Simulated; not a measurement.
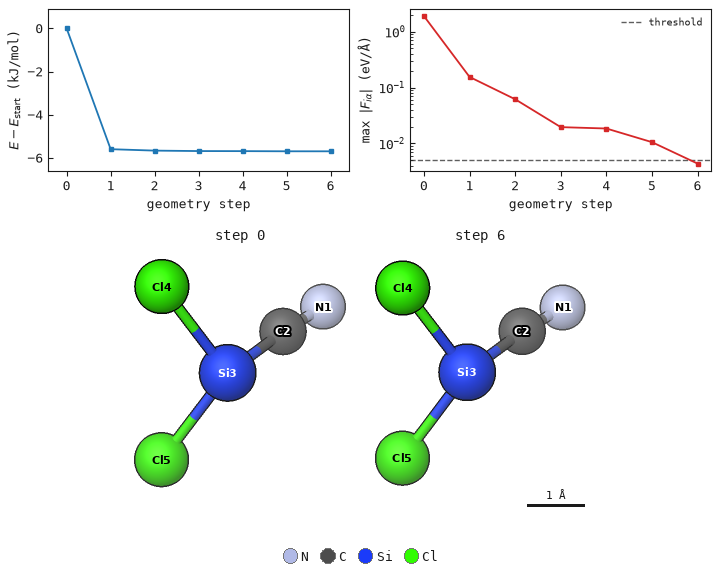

First and last geometry of a relaxation of SiCNCl2 (multiplicity 2), with the history of the run. The picture is a ball-and-stick view, seen from a free direction.

The start comes from PBE-D4/def2-SVP.

Level of theory: UKS PBE0-D4/def2-TZVP. (force threshold 0.005 eV/Å; at most 150 steps)

**What do the curves and the structures tell?**

It converged. Cl5 moves most after the best rigid fit: 0.033 Å. Largest moves by element: Cl 0.033 Å, N 0.029 Å, Si 0.023 Å, C 0.015 Å. Some distances before and after: Si3–Cl4 2.067 → 2.030 Å, N1–C2 1.176 → 1.153 Å, C2–Si3 1.854 → 1.837 Å. The energy falls by 5.69 kJ/mol in 6 geometry steps. The largest force component goes from 1.9 to 0.0044 eV/Å.

The PBE0-D4/def2-TZVP relaxation behind this (5 atoms in its input) took 24 s on 4 threads (processor not recorded). The program was a development build.
